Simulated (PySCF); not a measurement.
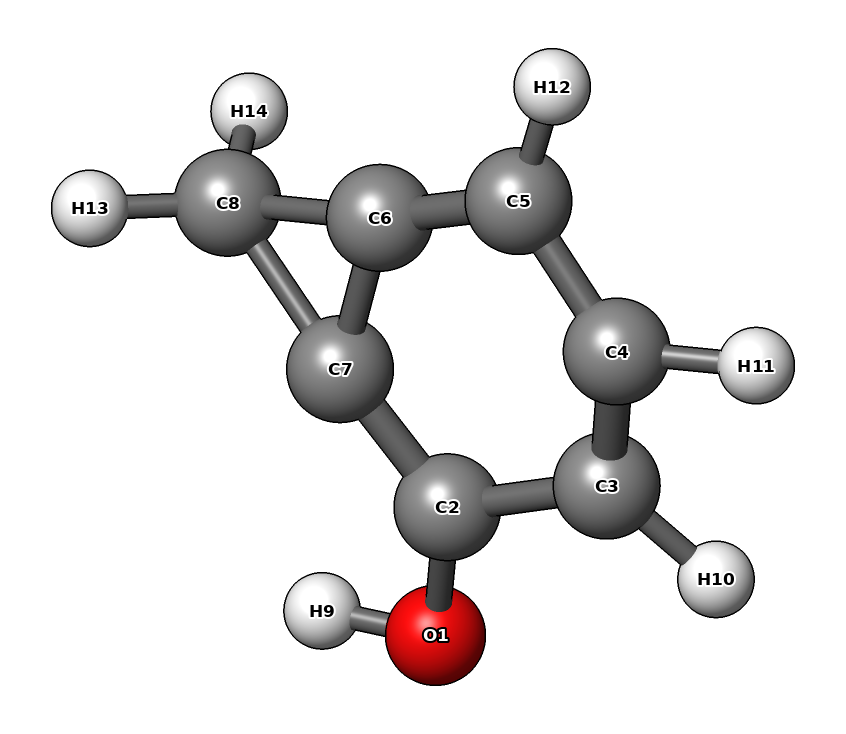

The thickness of each stick grows with its Mayer bond order. Geometry: a distorted geometry made from a computed GFN2-xTB structure, not a minimum. Level of theory: PBE0/pcSseg-1 (PySCF 2.14.0).

List the Mayer bond orders of O1–C2, C2–C3, C2–C7, C3–C4, C4–C5, C5–C6, C6–C7, C6–C8, C7–C8 (bonds between heavy atoms, one of each equivalent set).

| bond | Mayer order | length (Å) |
| --- | --- | --- |
| O1–C2 | 1.06 | 1.453 |
| C2–C3 | 1.31 | 1.470 |
| C2–C7 | 1.41 | 1.363 |
| C3–C4 | 1.54 | 1.412 |
| C4–C5 | 1.33 | 1.387 |
| C5–C6 | 1.49 | 1.337 |
| C6–C7 | 1.16 | 1.427 |
| C6–C8 | 0.98 | 1.519 |
| C7–C8 | 0.95 | 1.562 |

Cost: the PBE0/pcSseg-1 NMR shielding run behind this (14 atoms in its input) took 35 s of wall time on one thread (processor not recorded).
